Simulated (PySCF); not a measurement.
**C4H8O2Si (SMILES C=CO[SiH2]CC=O): density, localisation and related maps**

```yaml
atoms:
  - { symbol: C, position_ang: [1.9794, -0.8935, -0.4406] }
  - { symbol: C, position_ang: [2.0775, 0.4217, -0.4357] }
  - { symbol: O, position_ang: [1.1197, 1.2968, -0.0503] }
  - { symbol: Si, position_ang: [-0.3404, 1.2514, 0.6391] }
  - { symbol: C, position_ang: [-1.6052, 0.1693, -0.3481] }
  - { symbol: C, position_ang: [-1.7409, -1.1430, 0.3092] }
  - { symbol: O, position_ang: [-1.0688, -2.1170, 0.0826] }
  - { symbol: H, position_ang: [1.0875, -1.4055, -0.1241] }
  - { symbol: H, position_ang: [2.8012, -1.4973, -0.7775] }
  - { symbol: H, position_ang: [2.9701, 0.9428, -0.7625] }
  - { symbol: H, position_ang: [-0.7107, 2.6518, 0.4979] }
  - { symbol: H, position_ang: [-0.2812, 0.7707, 2.0191] }
  - { symbol: H, position_ang: [-2.5641, 0.6785, -0.3789] }
  - { symbol: H, position_ang: [-1.2172, 0.0493, -1.3591] }
  - { symbol: H, position_ang: [-2.5111, -1.1680, 1.1071] }
```

Geometry: GFN2-xTB.

Computed with PySCF, PBE0/pcSseg-1, SCF density, gas phase, non-relativistic.

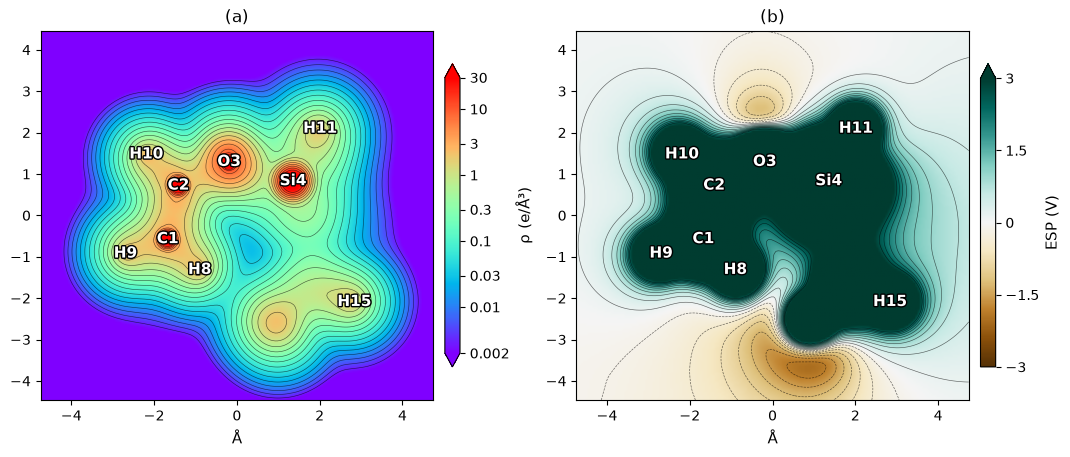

Figure 1. (a) electron density; (b) molecular electrostatic potential on the plane of atoms O3, C2 and H10.

Describe what can be read from this map.

- Atoms in the plane: C, O, Si and H.
- C–C (1.32 Å): the density is about 2.3 e/Å³ at the midpoint.
- Si–O (1.62 Å): ρ at the midpoint is about 1.1 e/Å³.
- C–H (1.07 Å): ρ is about 2 e/Å³ halfway.
- C–O (1.35 Å): the density is about 2.3 e/Å³ at the midpoint, with its minimum of 1.9 e/Å³ about 0.5 Å from C.
- In this plane, outside the dense part of the molecule, the potential is most negative (−2.0 V) near O7, which lies off the plane.

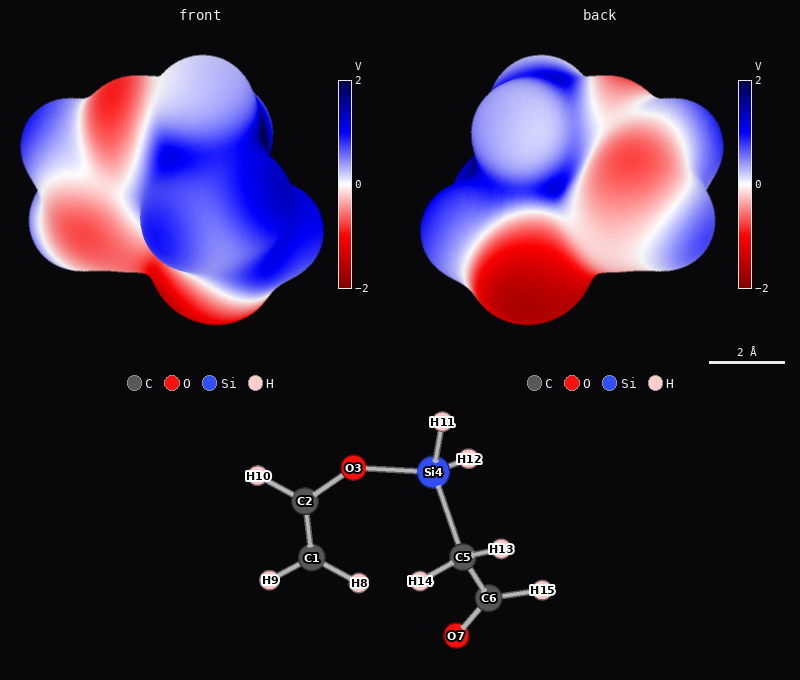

Figure 2. The electrostatic potential painted on the density surface at 0.002 e/bohr³, seen from the front and from behind; red is negative and blue positive. The bare structure is drawn below in the same view.

Which sites attract a positive test charge, and which a negative one?

A positive charge is drawn to the negative regions and a negative charge to the positive ones. The most negative region (about −1.6 V, or −37 kcal/mol for a unit charge) lies over O7, the most positive (about +1.8 V, or +42 kcal/mol for a unit charge) over Si4. O7 is a likely acceptor of a hydrogen bond.

The PBE0/pcSseg-1 NMR shielding run behind this (15 atoms in its input) needed 18 s of wall time on one thread of AMD EPYC 9R45, with a peak memory of 0.75 GiB. The host was shared with other jobs, which can slow a run.
